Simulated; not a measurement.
## Run report: Ta (charge +0.5), atomic calculation

System: Ta with charge +0.5 in the configuration [Xe] 4f14 5d3.5 6s1 (5d: 2 up, 1.5 down, 6s: 0.5 up, 0.5 down).
Method: scalar-relativistic Kohn-Sham, PBEsol, spin-polarised, spherical densities, finite nucleus (the in-house radial solver).

**Summary**

- outcome: converged
- total energy: −15597.4801 hartree
- kinetic energy: 17129.9985 hartree
- electron–nucleus energy: −38514.4371 hartree
- Hartree energy: 6097.3290 hartree
- exchange–correlation energy: −310.370483 hartree
- radius at density 0.001 e/bohr³: 4.58 bohr
- SCF iterations: 15
- hardware: 1 CPU thread, shared host

**Input file**
```
Z 73
configuration [Xe] 4f14 6s0.5 6s0.5 5d2 5d1.5
relativity scalar-relativistic
functional pbe_sol,pbe_sol
spin polarised
nucleus finite rms 5.3507 fm
c 137.035999084
```

Energies in input and log are in hartree, lengths in bohr (the nuclear radius in fm).

**Output**
```
1s      1   1.0000       -2474.10870825
2s      1   1.0000        -425.18938872
2p      1   3.0000        -372.76020201
3s      1   1.0000         -97.46440872
3p      1   3.0000         -81.86360821
3d      1   5.0000         -63.62374214
4s      1   1.0000         -19.92888867
4p      1   3.0000         -14.80866392
4d      1   5.0000          -8.24811647
4f      1   7.0000          -0.99783175
5s      1   1.0000          -2.77414837
5p      1   3.0000          -1.54437723
6s      1   0.5000          -0.30268450
5d      1   2.0000          -0.23721835
1s      2   1.0000       -2474.10873694
2s      2   1.0000        -425.18878459
2p      2   3.0000        -372.75972202
3s      2   1.0000         -97.46427114
3p      2   3.0000         -81.86344681
3d      2   5.0000         -63.62338018
4s      2   1.0000         -19.92843534
4p      2   3.0000         -14.80823751
4d      2   5.0000          -8.24758297
4f      2   7.0000          -0.99636110
5s      2   1.0000          -2.76811836
5p      2   3.0000          -1.53598825
6s      2   0.5000          -0.29427946
5d      2   1.5000          -0.22639989
Etot -15597.480050852899
Ekin 17129.998542235277
Encl -38514.43710934666
Eh 6097.328999751344
Exc -310.3704834928578
err 8.649686540137166e-09
it 15
```

**Orbitals**

| orbital | occupation | energy (eV) | ⟨r⟩ (bohr) | outer maximum (bohr) |
| --- | --- | --- | --- | --- |
| 1s down | 1 | −67323.9 | 0.01867 | 0.0117 |
| 1s up | 1 | −67323.9 | 0.01867 | 0.0117 |
| 2s up | 1 | −11570.0 | 0.07898 | 0.0669 |
| 2s down | 1 | −11570.0 | 0.07898 | 0.0669 |
| 2p up | 3 | −10143.3 | 0.07058 | 0.0548 |
| 2p down | 3 | −10143.3 | 0.07058 | 0.0548 |
| 3s up | 1 | −2652.1 | 0.2049 | 0.189 |
| 3s down | 1 | −2652.1 | 0.2049 | 0.189 |
| 3p up | 3 | −2227.6 | 0.2049 | 0.187 |
| 3p down | 3 | −2227.6 | 0.2049 | 0.187 |
| 3d up | 5 | −1731.3 | 0.1857 | 0.152 |
| 3d down | 5 | −1731.3 | 0.1857 | 0.152 |
| 4s up | 1 | −542.293 | 0.4589 | 0.429 |
| 4s down | 1 | −542.280 | 0.4589 | 0.429 |
| 4p up | 3 | −402.964 | 0.4878 | 0.450 |
| 4p down | 3 | −402.953 | 0.4878 | 0.450 |
| 4d up | 5 | −224.443 | 0.5232 | 0.461 |
| 4d down | 5 | −224.428 | 0.5232 | 0.461 |
| 5s up | 1 | −75.488 | 1.102 | 0.989 |
| 5s down | 1 | −75.324 | 1.101 | 0.988 |
| 5p up | 3 | −42.025 | 1.298 | 1.13 |
| 5p down | 3 | −41.796 | 1.296 | 1.12 |
| 4f up | 7 | −27.152 | 0.6403 | 0.441 |
| 4f down | 7 | −27.112 | 0.6396 | 0.441 |
| 6s up | 0.5 | −8.236 | 3.195 | 2.73 |
| 6s down | 0.5 | −8.008 | 3.221 | 2.75 |
| 5d up | 2 | −6.455 | 2.218 | 1.59 |
| 5d down | 1.5 | −6.161 | 2.234 | 1.59 |

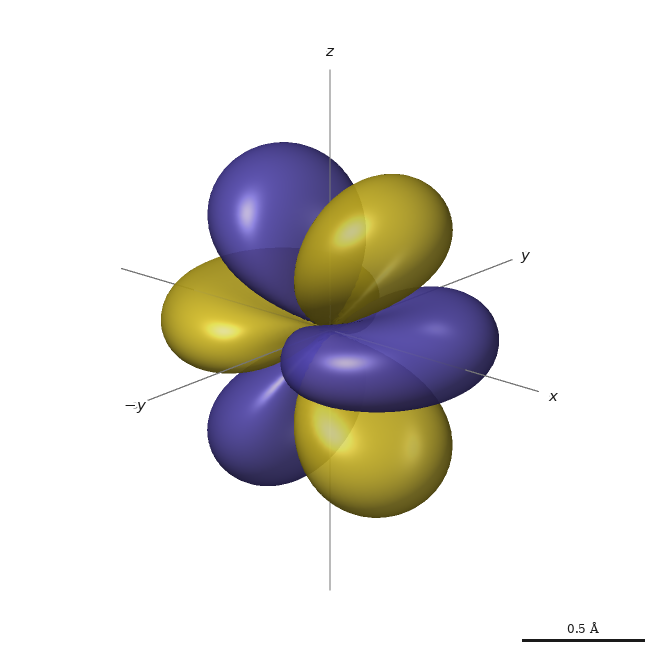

*One occupied orbital of down spin is shown. The surface of constant |ψ| that holds about 95 % of the electron is drawn, yellow where ψ is positive and blue where it is negative. The radial function comes from the spherical calculation and is multiplied by a real spherical harmonic; the overall sign is chosen so that the largest lobe of P(r) is positive; at the scalar-relativistic level it is the large component.*

It is 4f(xz²) of down spin. It has the nodal plane yz and two cones about z and no radial node. The maximum of P² lies at 0.441 bohr, ⟨r⟩ = 0.640 bohr, 90 % of the charge lies within 1.07 bohr, and the eigenvalue is −27.1 eV, with 7 electrons in the shell for this spin.

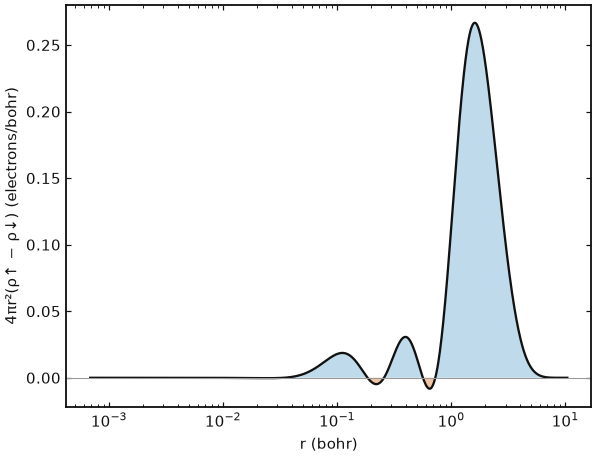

*The radial spin density.*

The curve integrates to 0.5 unpaired electrons, held by 5d (+0.5). Its largest value, 0.267 electrons/bohr, lies near r = 1.6 bohr. Regions of the opposite sign are negligible.

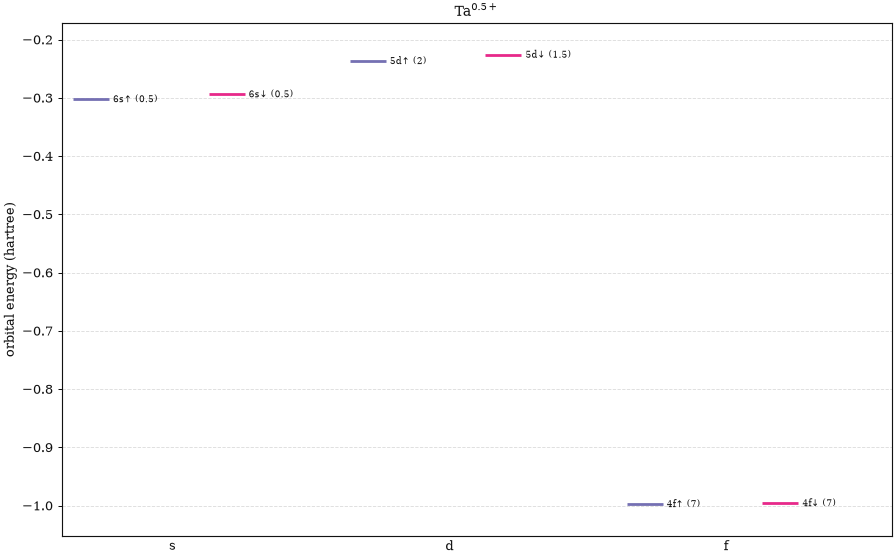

*The outer levels are drawn by angular momentum (occupations in brackets, up spins at the left of each column and down spins at the right).*

The highest occupied level is 5d down at −0.226 hartree. The highest 4 occupied levels, from the top down, are 5d down (−0.226 hartree), 5d up (−0.237 hartree), 6s down (−0.294 hartree), 6s up (−0.303 hartree). The largest exchange splitting (down less up) among the shells drawn in both spins is that of 5d, 0.0108 hartree.

The run behind this needed 0.26 s on one thread (processor not recorded).
